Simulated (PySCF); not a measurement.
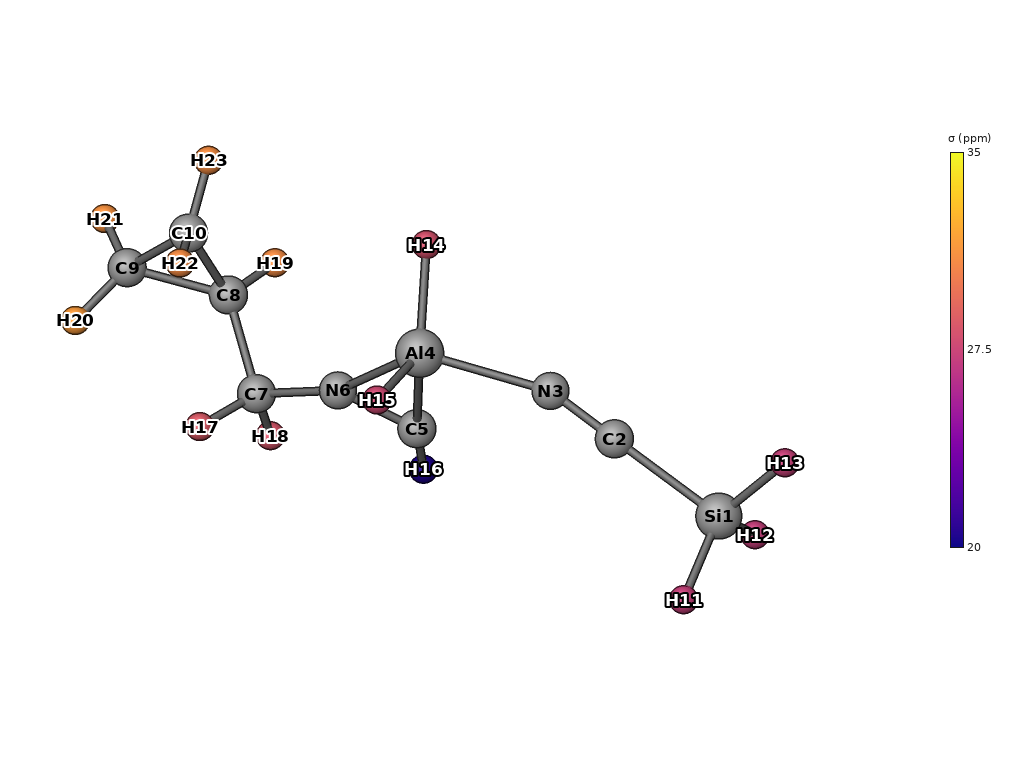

Atoms are coloured by their isotropic NMR shieldings (H only, the others grey). Computed geometry: GFN2-xTB optimisation. No frequency run is at hand to confirm it as a minimum. Method: GIAO PBE0/pcSseg-1 NMR shielding, non-relativistic, gas phase (PySCF 2.14.0).

Which H atom is the most shielded (lowest chemical shift)?

Answer. H20 (31.51 ppm).

Which H atom is the least shielded (highest chemical shift)?

Answer. H16 (20.47 ppm).

How wide is the range of H shifts?

Answer. 11.04 ppm.

List the isotropic NMR shieldings of the H atoms.

```json
{"atom": "H11", "σ (ppm)": "27.31"}
{"atom": "H12", "σ (ppm)": "27.26"}
{"atom": "H13", "σ (ppm)": "27.34"}
{"atom": "H14", "σ (ppm)": "28.15"}
{"atom": "H15", "σ (ppm)": "27.77"}
{"atom": "H16", "σ (ppm)": "20.47"}
{"atom": "H17", "σ (ppm)": "28.56"}
{"atom": "H18", "σ (ppm)": "28.37"}
{"atom": "H19", "σ (ppm)": "30.94"}
{"atom": "H20", "σ (ppm)": "31.51"}
{"atom": "H21", "σ (ppm)": "31.17"}
{"atom": "H22", "σ (ppm)": "30.95"}
{"atom": "H23", "σ (ppm)": "30.97"}
```

The geometry is semi-empirical. Around Al, Si such bond lengths and angles can be off by a tenth of an ångström or more and by several degrees, and values that hang on the shape move with them.

Cost: the PBE0/pcSseg-1 NMR shielding run behind this (23 atoms in its input) needed 2.7 min (wall time) on one thread of Arm Neoverse N1, with a peak memory of 1.1 GiB. The host was shared with other jobs.
